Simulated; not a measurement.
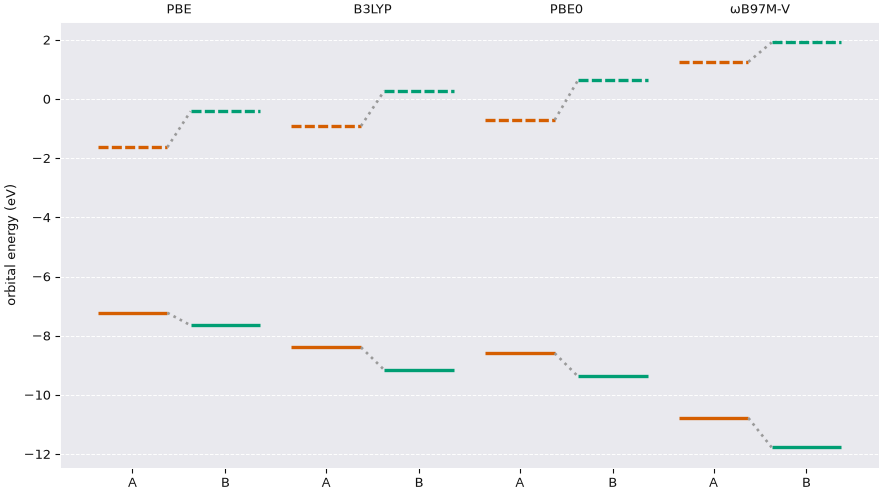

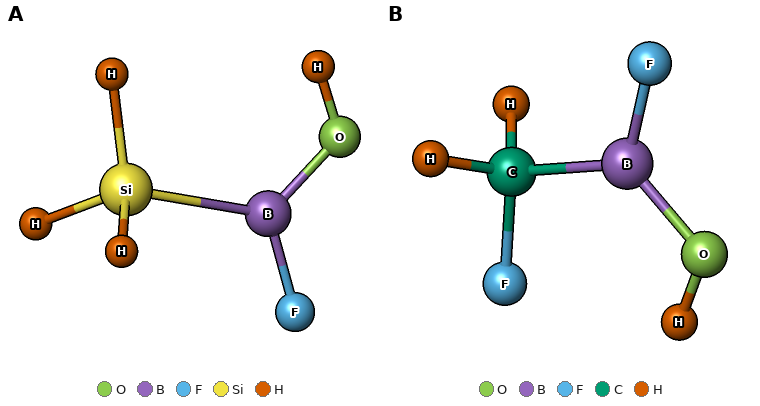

One change: A, BSiH₄OF (SMILES OB(F)[SiH3]), becomes B, CH₃BF₂O (SMILES OB(F)CF). SiH₃ on B is replaced by CH₂F (bound through C). HOMO (solid) and LUMO (dashed) computed in def2-TZVPP at PBE0-D4/def2-TZVP geometries, both minima by their frequencies, gas phase. Empty levels above zero depend strongly on the basis.

> What does the change do to HOMO and LUMO?

PBE: the HOMO falls by 0.42 eV, the LUMO rises by 1.21 eV, and the separation goes from 5.60 to 7.23 eV. B3LYP: the HOMO falls by 0.77 eV, the LUMO rises by 1.19 eV, and the separation goes from 7.48 to 9.44 eV. PBE0: the HOMO falls by 0.78 eV, the LUMO rises by 1.34 eV, and the separation goes from 7.88 to 10.01 eV. ωB97M-V: the HOMO falls by 0.99 eV, the LUMO rises by 0.65 eV, and the separation goes from 12.04 to 13.68 eV.

> Do the functionals agree on the effect?

They agree on the direction for both levels; the HOMO shift lies between −0.99 and −0.42 eV and the LUMO shift between 0.65 and 1.34 eV, while the separations themselves differ by up to 6.5 eV between functionals.

Note: one conformer of each flexible molecule.
